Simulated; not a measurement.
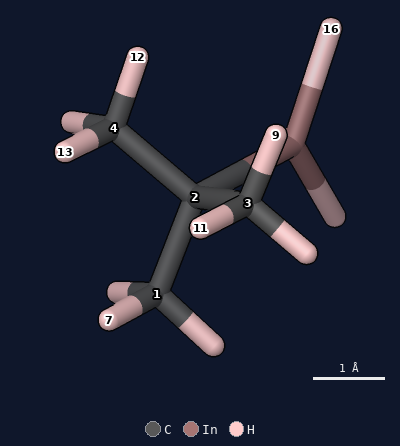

Figure 1. The input geometry (stick view, seen at a tilt; atoms are numbered from 1 in the order of the input). Sticks mark near contacts. Bond lengths as drawn: C–C 1.52 Å, C–H 1.09 to 1.10 Å, C–In 2.19 Å and H–In 1.73 to 1.74 Å.

**Single-point calculation of C4H11In**

- system: C4H11In, multiplicity 3, SMILES C[C](C)(C)[InH2]
- method: UKS r2SCAN50/LANL2DZ

The geometry comes from this level: PBE0-D4/def2-TZVP.

Input
```yaml
crystal:
  periodic: [false, false, false]
  atoms:
    - {symbol: C, position_ang: [0.145945, 0.911005, -1.259997]}
    - {symbol: C, position_ang: [0.029713, -0.011586, -0.055830]}
    - {symbol: C, position_ang: [1.379503, -0.114269, 0.645626]}
    - {symbol: C, position_ang: [-0.412094, -1.398226, -0.505233]}
    - {symbol: In, position_ang: [-1.417172, 0.771574, 1.396058]}
    - {symbol: H, position_ang: [0.466033, 1.918427, -0.979655]}
    - {symbol: H, position_ang: [0.888560, 0.517848, -1.970489]}
    - {symbol: H, position_ang: [-0.799728, 1.005645, -1.801554]}
    - {symbol: H, position_ang: [1.345852, -0.774835, 1.517462]}
    - {symbol: H, position_ang: [1.755218, 0.860221, 0.974224]}
    - {symbol: H, position_ang: [2.131743, -0.528504, -0.042795]}
    - {symbol: H, position_ang: [-0.507948, -2.094073, 0.333242]}
    - {symbol: H, position_ang: [0.327821, -1.824662, -1.199388]}
    - {symbol: H, position_ang: [-1.369636, -1.378828, -1.035250]}
    - {symbol: H, position_ang: [-2.064897, 2.374383, 1.257242]}
    - {symbol: H, position_ang: [-1.898921, -0.234120, 2.726327]}
basis:
  gaussian: {orbitals: LANL2DZ}
magnetization: {spin_polarized: true, initial_magnetization: 2}
hamiltonian: {xc: {name: r2SCAN50}}
accuracy: high
```

Launched with:
```bash
dft run in.yaml --threads 4 --pin off --events-out ev --progress --plain --max-ram 11315MiB
```

Log
```
Error: [file] can't be read: No such file or directory (os error 2)
```

Outcome

```tsv
quantity	value
outcome	refused by the program
hardware	4 threads of Arm Neoverse V1, 23 GiB of memory available, shared host
```

A setting was made wrong on purpose: basis. The program refused the input: “[file] can't be read: No such file or directory (os error 2)”

The run behind this (16 atoms in its input) lasted 0.05 s of wall time on 4 threads of Arm Neoverse V1. The machine was shared, so the time is rough. The program was a development build.
